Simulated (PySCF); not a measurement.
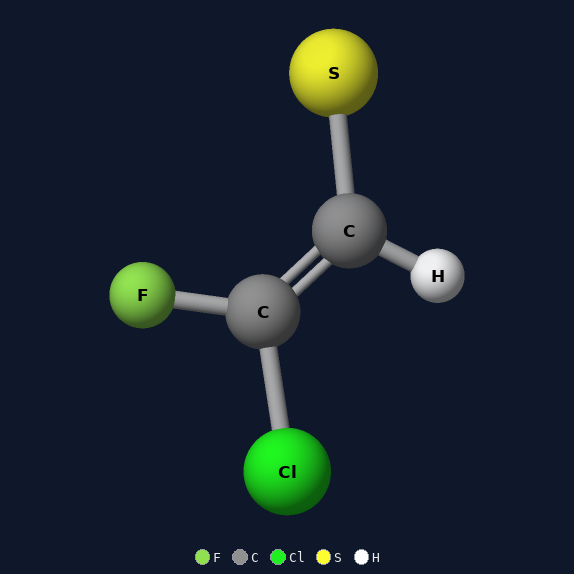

The species has charge −1 and is a spin singlet. Geometry: a frame of a GFN2-xTB molecular-dynamics simulation, not a minimum. Method: PBE0/def2-SVPD, gas phase (PySCF 2.14.0).

Computed properties:

The species is C2HClFS(-) (`F/C(Cl)=C\[S-]`).
- HOMO energy (Kohn–Sham orbital): −0.77 eV
- mean static polarisability: 83.4 bohr³

The TDDFT PBE0/def2-SVPD run behind this (6 atoms in its input) took 5.2 s of wall time on one thread of Intel Xeon Platinum 8488C, with a peak memory of 0.53 GiB. The host was shared, so the time is rough.
